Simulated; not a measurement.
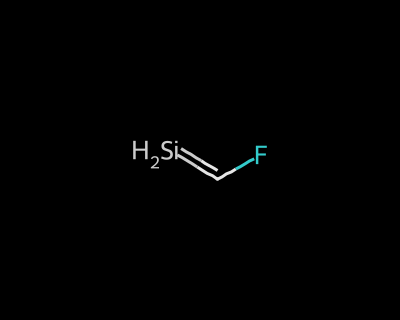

(Drawn from a calculation with the program.)

2D structure.

Question: Transcribe the drawing into SMILES.

Answer: FC=[SiH2]

Question: What is the molecular formula?

Answer: CH3FSi.

Question: An optimisation with PBE0-D4/def2-TZVP gave a structure of which point group?

Answer: Cs.

The PBE0-D4/def2-TZVP relaxation behind this (6 atoms in its input) took 9.5 s of wall time on 2 threads of Arm Neoverse V2. The host was shared, and the program was a development build.
